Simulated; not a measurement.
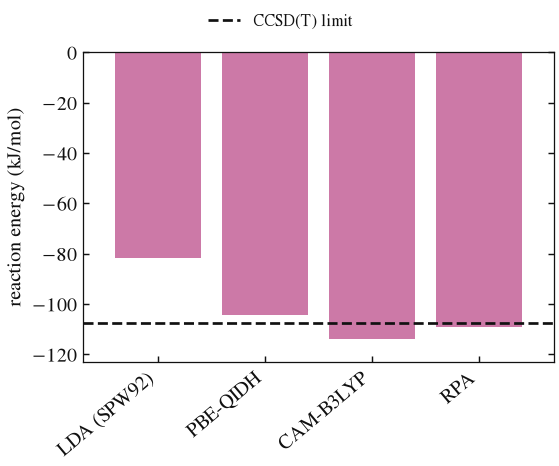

Electronic reaction energy of CH₇BSSi (CSB[SiH3]) + GeH₃OF ([OH][GeH2][F]) → GeSiH₅OF ([F][GeH2][O][SiH3]) + CH₅BS (BSC) (SMILES in brackets) at several levels (functionals in def2-TZVPP unless a basis is named), isolated molecules at PBE0-D4 triple-zeta geometries, minima by their frequencies, no zero-point or thermal terms. The line is frozen-core CCSD(T) at the basis limit (MP2 extrapolated from triple and quadruple zeta, plus CCSD(T) less MP2 in a smaller set). PBE-QIDH and RPA hold a correlation term that converges slowly with the basis, so part of the distance to the limit is basis error. No dispersion term is added to PBE-QIDH.

Q: What range do the values span, the line included?

A: From −114.1 kJ/mol (CAM-B3LYP) to −81.8 kJ/mol (LDA (SPW92)).

Q: Give the values.

A:
```
        level  kJ/mol  less CCSD(T) limit
  LDA (SPW92)   −81.8                25.8
     PBE-QIDH  −104.5                 3.1
    CAM-B3LYP  −114.1                −6.5
          RPA  −109.0                −1.4
CCSD(T) limit  −107.6                 0.0
```

Caveats: no scalar relativity up to krypton; outer-core shells are correlated without core-valence functions, which makes the correlated values less sure; one conformer of each flexible molecule.
